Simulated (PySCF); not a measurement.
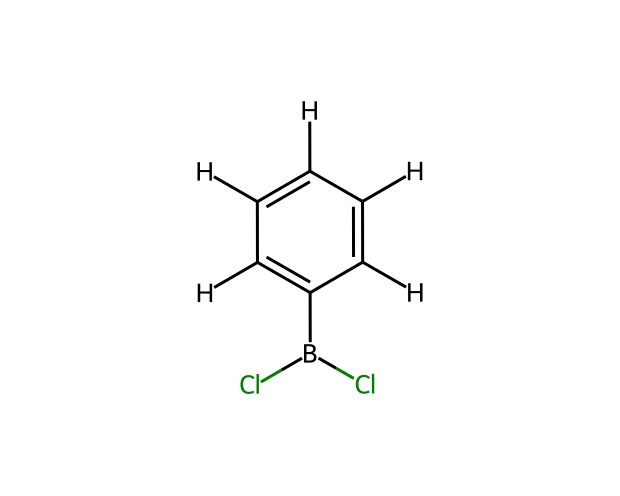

2D structure.

**Transcribe the drawing into SMILES.**

ClB(Cl)c1ccccc1

**What is the molecular formula?**

C6H5BCl2.

**An optimisation with GFN2-xTB gave a structure of which point group?**

C2v. Other conformers may differ.

More results for the same structure follow; atom numbers are the same in all pictures, views and colours differ. The computed structure is the end point of a GFN2-xTB optimisation. No frequency run is at hand to confirm it as a minimum.

**Dipole moment**

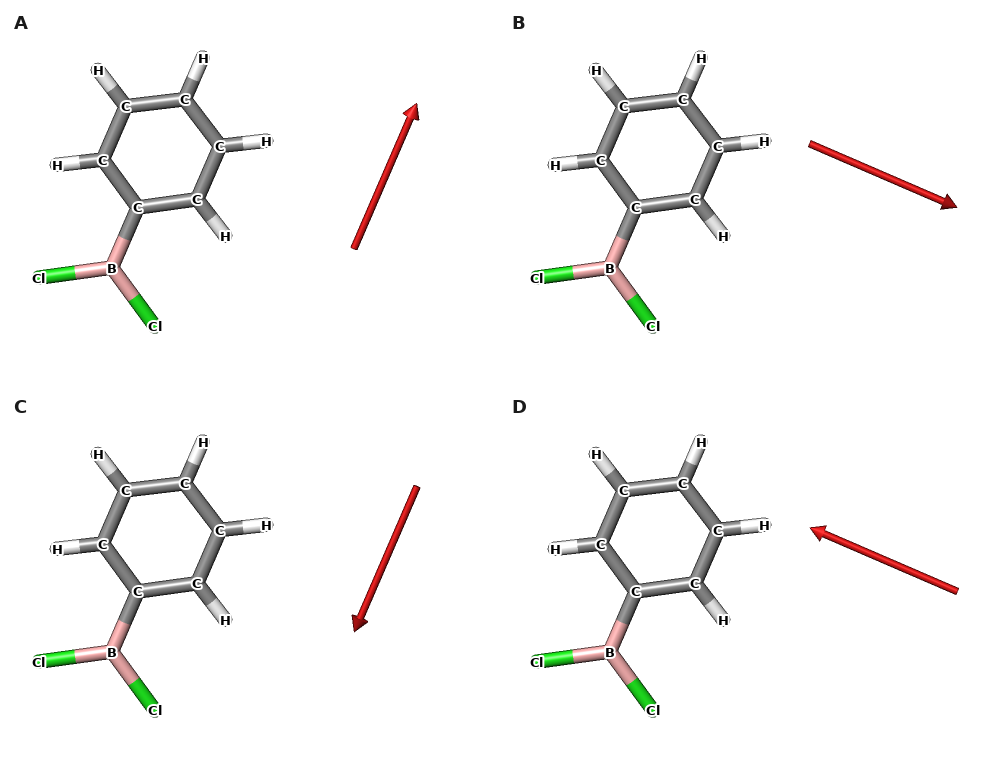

The same molecule four times, each with an arrow. No frequency run is at hand to confirm it as a minimum. Properties computed with B3LYP/pcJ-1, gas phase (PySCF 2.14.0).

**Which arrow points along the dipole moment, from the negative to the positive end?**

A. The dipole moment is 2.36 D.

**Spin–spin coupling**

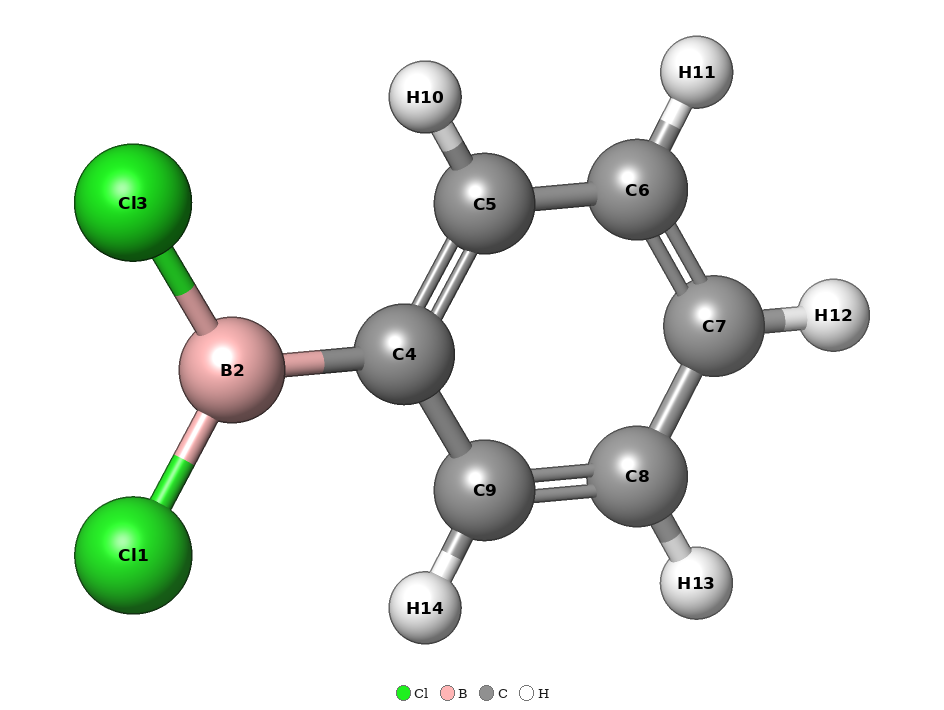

No frequency run is at hand to confirm it as a minimum. Method: B3LYP/pcJ-1 indirect spin-spin coupling, non-relativistic, gas phase (PySCF 2.14.0). Isotopes: 11B, 13C, 1H.

Give the spin–spin coupling constants of these pairs, with the number of bonds between them: B2/C4, B2/C9, B2/C5, B2/C8, B2/C6, B2/H10, B2/H14.

```tsv
pair	bonds apart	J (Hz)
B2, C4	1	90.5
B2, C9	2	4.0
B2, C5	2	4.0
B2, C8	3	4.8
B2, C6	3	4.8
B2, H10	3	5.9
B2, H14	3	5.9
```

**Quadrupole coupling**

No frequency run is at hand to confirm it as a minimum. Electric field gradients from the ground-state density, B3LYP/pcJ-1 (PySCF 2.14.0), non-relativistic apart from any core potentials.

Give the largest field-gradient component, the quadrupole coupling constant and the asymmetry for 35Cl at Cl1 (Q = −81.7 mb), 11B at B2 (Q = 40.59 mb).

```json
{"atom": "Cl1", "V_zz (a.u.)": "2.029", "e²qQ/h (MHz)": "−39.0", "η": "0.66"}
{"atom": "B2", "V_zz (a.u.)": "0.324", "e²qQ/h (MHz)": "3.09", "η": "0.76"}
```

The geometry is semi-empirical. Around B such bond lengths and angles can be off by a tenth of an ångström or more and by several degrees, and values that hang on the shape move with them.

Run time: the B3LYP/pcJ-1 indirect spin-spin coupling run behind this (14 atoms in its input) needed 77 s of wall time on one thread (processor not recorded).
